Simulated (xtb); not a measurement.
# Si2NH6 (SMILES [SiH2]N[SiH3]): a chain of runs

Aim: an optimisation with harmonic vibrations (doublet Si2NH6, GFN2-xTB), then the energy (singlet [Si2NH6]+, GFN2-xTB), then an optimisation with harmonic vibrations (singlet [Si2NH6]+, GFN2-xTB), then the energy (doublet Si2NH6, GFN2-xTB), then ionisation and attachment energies (doublet Si2NH6, GFN1-xTB) of H6NSi2. 

Program for the calculation: xtb 6.7.1.

1 further run of the same task is left out (it didn't finish).

## Step 1: The molecule

Si2NH6: 9 atoms, total charge 0, spin state doublet. SMILES: `[SiH2]N[SiH3]`. The coordinates come from a PBE0-D4/def2-TZVP relaxation. This is one conformer, not always the lowest. The run starts from this shape.

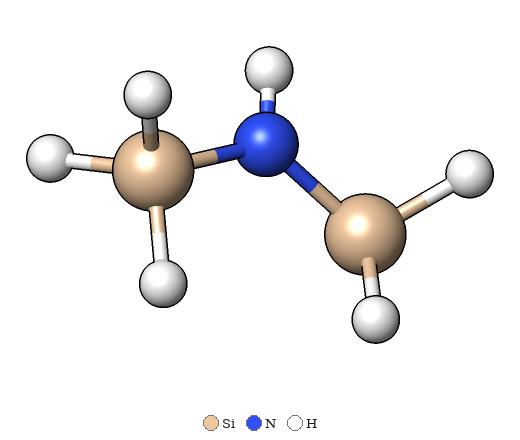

The structure, seen from a chosen angle (silicon light orange, nitrogen blue, hydrogen white).

## Step 2: An optimisation with harmonic vibrations at GFN2-xTB (ALPB nitromethane) (run 1)

Contents of coord:

```
$coord
     -2.269372103063      1.748563583116     -1.792216256595  si
      0.372087073939      1.182590608791      0.047621098341  n
      1.155945470434     -1.550520285255      1.663336934896  si
     -3.054742280458     -0.702978118361     -2.937579260731  h
     -1.592850150447      3.615801966859     -3.800050264010  h
      1.443939731827      2.719882811174      0.419897144892  h
      3.746571014683     -2.412235398085      0.992862105878  h
     -0.714694420333     -3.502418399381      0.923131211880  h
      1.080167452836     -1.186181088428      4.451060913944  h
$end
```

Launch:

```console
$ xtb coord --alpb nitromethane --ohess tight --gfn 2 --uhf 1 > xtb.out 2> xtb.err
```

What it wrote:

```text
* xtb version 6.7.1
[...]
      * Solvation model:               ALPB
        Solvent                        nitromethane
[...]
        Solvent mass                       6.1040E+01 g/mol
[...]
          :  # basis functions                  30          :
[...]
          :  # electrons                        19          :
[...]
          :  Hamiltonian                  GFN2-xTB          :
[...]
          :  net charge                          0          :
          :  unpaired electrons                  1          :
[...]
   *** convergence criteria satisfied after 13 iterations ***
[...]
   *** GEOMETRY OPTIMIZATION CONVERGED AFTER 32 ITERATIONS ***
[...]
   *** convergence criteria satisfied after 3 iterations ***
[...]
         ::                     SUMMARY                     ::
         :::::::::::::::::::::::::::::::::::::::::::::::::::::
         :: total energy              -9.419233790559 Eh    ::
         :: total w/o Gsasa/hb        -9.419655116657 Eh    ::
         :: gradient norm              0.000139542576 Eh/a0 ::
         :: HOMO-LUMO gap              2.360354781775 eV    ::
         ::.................................................::
         :: SCC energy                -9.514101289521 Eh    ::
         :: -> isotropic ES            0.030975004356 Eh    ::
         :: -> anisotropic ES          0.002017706509 Eh    ::
         :: -> anisotropic XC          0.004434641368 Eh    ::
         :: -> dispersion             -0.005825948772 Eh    ::
         :: -> Gsolv                   0.000214936668 Eh    ::
         ::    -> Gelec               -0.000206389429 Eh    ::
         ::    -> Gsasa               -0.001607136663 Eh    ::
         ::    -> Ghb                 -0.000387808359 Eh    ::
         ::    -> Gshift               0.002416271120 Eh    ::
[...]
        10        1.0000           -0.2762313              -7.5166 (HOMO)
        11                         -0.1894899              -5.1563 (LUMO)
[...]
molecular dipole:
                 x           y           z       tot (Debye)
 q only:       -0.252       0.425       0.050
   full:        0.066       0.210      -0.021       0.562
molecular quadrupole (traceless):
[...]
          | TOTAL ENERGY               -9.419233791279 Eh   |
          | TOTAL ENTHALPY             -9.357984427690 Eh   |
          | TOTAL FREE ENERGY          -9.394888705225 Eh   |
          | GRADIENT NORM               0.000139531682 Eh/α |
[...]
```

Standard error:

```text
normal termination of xtb
```

It also wrote vibspectrum:

```text
$vibrational spectrum
#  mode     symmetry     wave number   IR intensity    selection rules
#                         cm**(-1)      (km*mol⁻¹)        IR
     1                      -0.00         0.00000          -
     2                      -0.00         0.00000          -
     3                      -0.00         0.00000          -
     4                       0.00         0.00000          -
     5                       0.00         0.00000          -
     6                       0.00         0.00000          -
     7        a             70.40         1.80933         YES
     8        a            101.72         0.02861         YES
     9        a            195.17         2.79658         YES
    10        a            336.03        71.48765         YES
    11        a            545.00        11.99905         YES
    12        a            566.89        51.89684         YES
    13        a            569.77        38.74194         YES
    14        a            609.01       125.27569         YES
    15        a            698.43       163.27302         YES
    16        a            728.46       316.30968         YES
    17        a            759.11       260.42042         YES
    18        a            796.12       186.37240         YES
    19        a            812.92       463.57841         YES
    20        a            974.40       253.63363         YES
    21        a           1185.53       270.50413         YES
    22        a           2184.68       480.47059         YES
    23        a           2227.21       375.25207         YES
    24        a           2242.11       304.72147         YES
    25        a           2247.09       367.90276         YES
    26        a           2286.46       511.13408         YES
    27        a           3469.56         0.39279         YES
$end
```

Run time: 0.35 s. Hardware: 1 thread of AMD EPYC 7R43 (Zen 3), shared host.

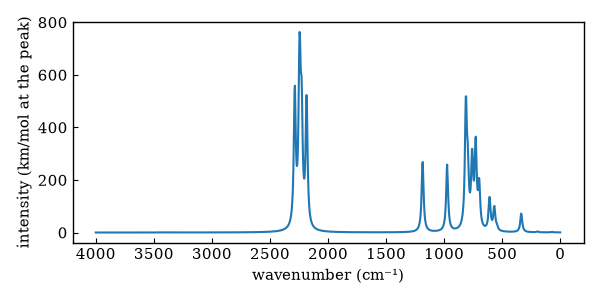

Harmonic infrared spectrum, unscaled, lines broadened by 10 cm⁻¹.

## Step 3: The singlet cation: the energy at GFN2-xTB (ALPB nitromethane) (run 2)

Contents of input.inp:

```
$chrg 1
$spin 0
$end
```

Contents of struc.tmol:

```
$coord
     -2.249700054106      2.003582123634     -1.532567887071  si
      0.616012922106      0.959943076787     -0.301071166175  n
      1.186256677473     -1.624370782206      1.610386808884  si
     -3.809895737119     -0.216241360441     -1.995267328686  h
     -1.634594200540      3.510619810762     -3.763181707319  h
      2.001635705726      2.265554856291     -0.339489298289  h
      3.937263277919     -1.837626375370      1.799132654211  h
      0.068370291189     -3.828490642186      0.365095087278  h
      0.051684009509     -1.320446129582      4.125045362923  h
$end
```

Launch:

```console
$ xtb struc.tmol --gfn 2 --alpb nitromethane -I input.inp --scc > struc.out
```

What it wrote:

```text
* xtb version 6.7.1
[...]
      * Solvation model:               ALPB
        Solvent                        nitromethane
[...]
        Solvent mass                       6.1040E+01 g/mol
[...]
          :  # basis functions                  30          :
[...]
          :  # electrons                        18          :
[...]
          :  Hamiltonian                  GFN2-xTB          :
[...]
          :  net charge                          1          :
          :  unpaired electrons                  0          :
[...]
   *** convergence criteria satisfied after 14 iterations ***
[...]
         ::                     SUMMARY                     ::
         :::::::::::::::::::::::::::::::::::::::::::::::::::::
         :: total energy              -9.099314446101 Eh    ::
         :: total w/o Gsasa/hb        -9.099677198473 Eh    ::
         :: gradient norm              0.098410021160 Eh/a0 ::
         :: HOMO-LUMO gap              2.074574225245 eV    ::
         ::.................................................::
         :: SCC energy                -9.194182360587 Eh    ::
         :: -> isotropic ES            0.125625490581 Eh    ::
         :: -> anisotropic ES         -0.004963654262 Eh    ::
         :: -> anisotropic XC         -0.000681388458 Eh    ::
         :: -> dispersion             -0.004425318684 Eh    ::
         :: -> Gsolv                  -0.070121794833 Eh    ::
         ::    -> Gelec               -0.070484547205 Eh    ::
         ::    -> Gsasa               -0.001607130778 Eh    ::
         ::    -> Ghb                 -0.000446387970 Eh    ::
         ::    -> Gshift               0.002416271120 Eh    ::
[...]
         9        2.0000           -0.4415576             -12.0154 (HOMO)
        10                         -0.3653184              -9.9408 (LUMO)
[...]
     #   Z          covCN         q      C6AA      α(0)
     1  14 si       2.748     0.584   171.037    28.720
     2   7 n        2.500    -0.354    29.173     8.021
     3  14 si       3.662     0.481    97.893    18.963
     4   1 h        0.920     0.100     1.786     2.090
     5   1 h        0.919     0.102     1.772     2.082
     6   1 h        0.862     0.244     0.905     1.490
     7   1 h        0.918    -0.051     4.122     3.175
     8   1 h        0.918    -0.053     4.176     3.196
     9   1 h        0.917    -0.053     4.156     3.188
[...]
          | TOTAL ENERGY               -9.099314446101 Eh   |
          | GRADIENT NORM               0.098410021160 Eh/α |
          | HOMO-LUMO GAP               2.074574225245 eV   |
           -------------------------------------------------
[...]
```

Standard error:

```text
normal termination of xtb
```

It took 0.051 s on 1 thread of AMD EPYC 7R43 (Zen 3), shared host.

## Step 4: The singlet cation: an optimisation with harmonic vibrations at GFN2-xTB (ALPB nitromethane) (run 3)

struc.tmol is that of step 3.

Launch:

```console
$ xtb struc.tmol --chrg 1 -u 0 --ohess tight --alpb nitromethane -P 1 > run.log 2> xtb.err
```

What it wrote:

```text
* xtb version 6.7.1
[...]
      * Solvation model:               ALPB
        Solvent                        nitromethane
[...]
        Solvent mass                       6.1040E+01 g/mol
[...]
          :  # basis functions                  30          :
[...]
          :  # electrons                        18          :
[...]
          :  Hamiltonian                  GFN2-xTB          :
[...]
          :  net charge                          1          :
          :  unpaired electrons                  0          :
[...]
   *** convergence criteria satisfied after 14 iterations ***
[...]
   *** GEOMETRY OPTIMIZATION CONVERGED AFTER 27 ITERATIONS ***
[...]
   *** convergence criteria satisfied after 3 iterations ***
[...]
         ::                     SUMMARY                     ::
         :::::::::::::::::::::::::::::::::::::::::::::::::::::
         :: total energy              -9.127485991338 Eh    ::
         :: total w/o Gsasa/hb        -9.128016834867 Eh    ::
         :: gradient norm              0.000182665686 Eh/a0 ::
         :: HOMO-LUMO gap              3.364949354823 eV    ::
         ::.................................................::
         :: SCC energy                -9.226095193733 Eh    ::
         :: -> isotropic ES            0.119547327130 Eh    ::
         :: -> anisotropic ES         -0.006809492481 Eh    ::
         :: -> anisotropic XC         -0.005858019747 Eh    ::
         :: -> dispersion             -0.004307250707 Eh    ::
         :: -> Gsolv                  -0.067496761914 Eh    ::
         ::    -> Gelec               -0.068027605443 Eh    ::
         ::    -> Gsasa               -0.001515682932 Eh    ::
         ::    -> Ghb                 -0.000369744659 Eh    ::
         ::    -> Gshift               0.002416271120 Eh    ::
[...]
         9        2.0000           -0.4451138             -12.1122 (HOMO)
        10                         -0.3214542              -8.7472 (LUMO)
[...]
molecular dipole:
                 x           y           z       tot (Debye)
 q only:       -0.672       0.680      -0.875
   full:       -0.949       0.928      -1.208       4.562
molecular quadrupole (traceless):
[...]
          | TOTAL ENERGY               -9.127485991536 Eh   |
          | TOTAL ENTHALPY             -9.065724232729 Eh   |
          | TOTAL FREE ENERGY          -9.102460036334 Eh   |
          | GRADIENT NORM               0.000182671259 Eh/α |
[...]
```

Standard error:

```text
normal termination of xtb
```

It also wrote vibspectrum:

```text
$vibrational spectrum
#  mode     symmetry     wave number   IR intensity    selection rules
#                         cm**(-1)      (km*mol⁻¹)        IR
     1                      -0.00         0.00000          -
     2                      -0.00         0.00000          -
     3                      -0.00         0.00000          -
     4                      -0.00         0.00000          -
     5                       0.00         0.00000          -
     6                       0.00         0.00000          -
     7        a             35.56         0.91329         YES
     8        a            152.17         2.45621         YES
     9        a            196.47         1.76163         YES
    10        a            429.04        30.60033         YES
    11        a            496.86        33.45944         YES
    12        a            525.28        52.28621         YES
    13        a            560.15       131.90116         YES
    14        a            602.77       257.32568         YES
    15        a            622.65        10.35175         YES
    16        a            696.80        72.76212         YES
    17        a            720.09       209.33409         YES
    18        a            736.20       238.43443         YES
    19        a            758.44       357.85491         YES
    20        a           1046.71        46.32368         YES
    21        a           1148.24       495.90919         YES
    22        a           2306.24       276.05850         YES
    23        a           2310.20        51.33622         YES
    24        a           2312.70       275.12902         YES
    25        a           2412.37        78.38002         YES
    26        a           2424.75       118.85494         YES
    27        a           3318.52        64.20714         YES
$end
```

Run time: 0.33 s. Hardware: 1 thread of AMD EPYC 7R43 (Zen 3), shared host.

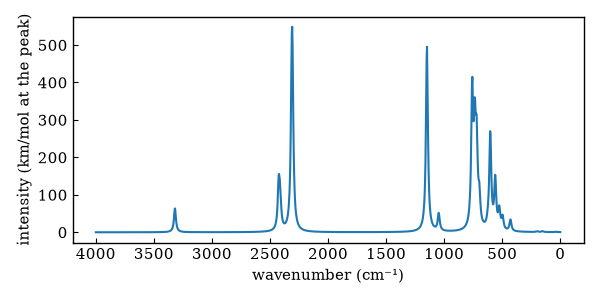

Harmonic infrared spectrum, unscaled, lines broadened by 10 cm⁻¹.

(Part 1 of 2 ends here.)
